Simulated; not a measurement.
| atom | x (Å) | y (Å) | z (Å) |
| --- | --- | --- | --- |
| Si | -0.5071 | -1.0694 | 0.7367 |
| S | 1.5720 | -0.6047 | 1.0451 |
| H | -0.5772 | -1.6565 | -0.6292 |
| H | -0.9882 | -2.0693 | 1.7352 |
| H | -1.3710 | 0.1433 | 0.8331 |
| H | 0.9023 | 1.2399 | -0.9690 |
| N | 0.2234 | 1.5433 | -1.6672 |
| H | 1.3879 | -0.0509 | 2.2633 |
| H | -0.0298 | 0.7108 | -2.1976 |
| H | -0.6122 | 1.8135 | -1.1505 |

Theory: UKS PBE0/def2-SVP.

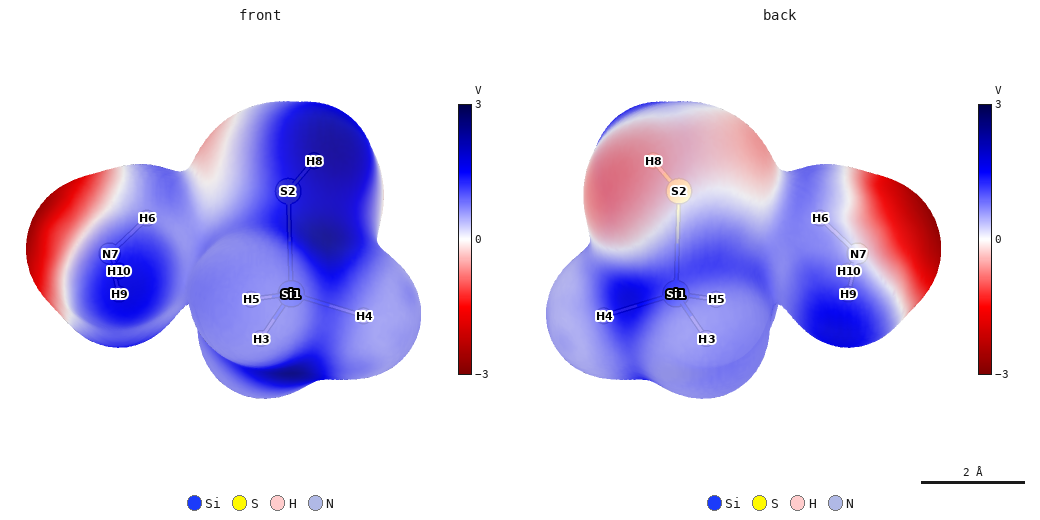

H4SSi···NH3. The electrostatic potential painted on the density surface at 0.004 e/bohr³, seen from the front and from behind; the colour scale runs from red (negative) to blue (positive).

Q: Where is the surface potential most negative and most positive?

A: The most negative region (about −2.6 V) lies over N7, the most positive (about +2.3 V) over Si1. N7 is a likely acceptor of a hydrogen bond.

Cost: the PBE0/def2-SVP relaxation behind this (10 atoms in its input) took 20 s on 2 threads of Intel Xeon Platinum 8488C (Sapphire Rapids), with a peak memory of 0.23 GiB. The host was shared with other jobs. The program was a development build.
